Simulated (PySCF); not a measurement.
## C$_{2}$H$_{6}$B (charge −1): core-level calculation

The run: core-level calculation of C$_{2}$H$_{6}$B, charge −1, SMILES [BH4-].C#C. Method and program: delta-SCF UKS SCAN, pcX-2 on the ionised atom, pcseg-1 elsewhere, spin-free X2C (PySCF 2.14.0).

Figures and captions count atoms from 1; the log counts them from 0 in places.

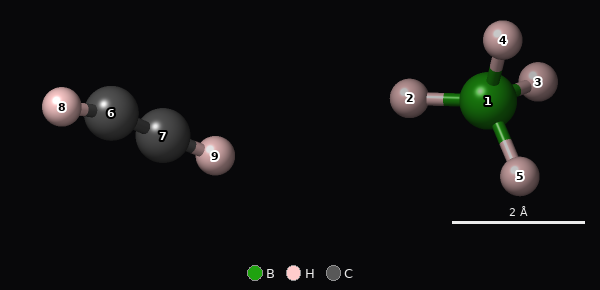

The structure (ball-and-stick view, seen at a tilt; atoms are numbered from 1 in the order of the input). Bond lengths as drawn: B–H 1.20 to 1.35 Å, C–C 1.18 Å and C–H 1.01 to 1.07 Å.

### Input file
```
{"job": {"kind": "xps", "holes": 2}, "charge": -1, "multiplicity": 1, "parts": [{"atoms": "0-4", "charge": -1, "multiplicity": 1}, {"atoms": "5-8", "charge": 0, "multiplicity": 1}]}
B     -4.185205     1.569085    -2.721321
H     -4.073105     0.369896    -2.520739
H     -5.246633     1.971438    -3.119267
H     -4.044744     2.155178    -1.548415
H     -3.266153     2.139250    -3.526021
C      0.844233    -2.217916     0.714607
C      0.184949    -1.799091    -0.169437
H      1.584058    -2.641365     1.363188
H     -0.285852    -1.272069    -0.895209
```

The first line tells a small driver script what to run in PySCF; the rest is the geometry in Å.

Run as:
```bash
OMP_NUM_THREADS=1 python <driver script> task.json out
```

### Output
```
ground state, core basis on atom 0 (B), 103 functions
  cycle   1  E = -104.40194038  |g| = 5.79e-01
  cycle   2  E = -104.36541321  |g| = 6.61e-01
  cycle   3  E = -104.52336581  |g| = 1.31e-01
  cycle   4  E = -104.52633253  |g| = 6.88e-02
  cycle   5  E = -104.52730387  |g| = 2.14e-02
  cycle   6  E = -104.52730932  |g| = 1.09e-02
  cycle   7  E = -104.52734844  |g| = 7.91e-04
  cycle   8  E = -104.52734748  |g| = 1.58e-04
  E(ground) = -104.52959459 Eh
hole in B 1s of atom 0
  cycle   1  E = -97.21366496  |g| = 1.16e+00
  cycle   2  E = -96.73215550  |g| = 1.39e+00
[... 147 cycles left out ...]
  cycle   5  E = -93.52741493  |g| = 9.21e-01
  cycle   6  E = -92.57814985  |g| = 1.70e+00
  cycle   7  E = -93.91875713  |g| = 1.30e-01
  cycle   8  E = -93.92697864  |g| = 2.07e-02
  cycle   9  E = -93.92753856  |g| = 1.11e-02
  cycle  10  E = -93.92781663  |g| = 6.86e-03
  cycle  11  E = -93.92798852  |g| = 4.48e-03
  cycle  12  E = -93.92801854  |g| = 1.82e-03
  cycle  13  E = -93.92802178  |g| = 1.01e-03
  cycle  14  E = -93.92802261  |g| = 1.77e-04
  E(ion) = -93.92855590 Eh   <S^2> = 0.8500   hole on atom = 1.000   binding energy = 288.835 eV
```

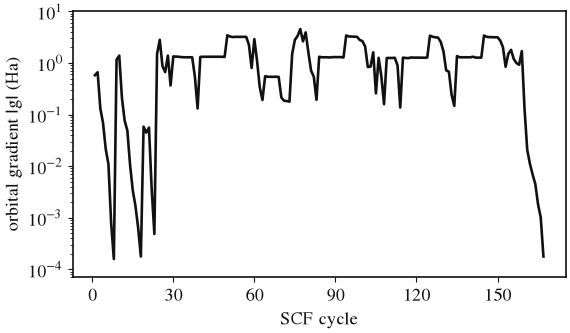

Convergence of the self-consistent field: orbital gradient |g| against the SCF cycle. All cycles printed in the log are drawn one after another.

### Results in brief

- outcome: converged
- hardware: 1 CPU thread, shared host
- wall time: 28 s
- peak memory: 0.33 GiB

The core-hole state is spin-contaminated. Checks after the run noted: C1s on atom 6: valence filled by overlap, may be an excited ion.

Hardware: one thread of Arm Neoverse N1. The machine was shared with other jobs.
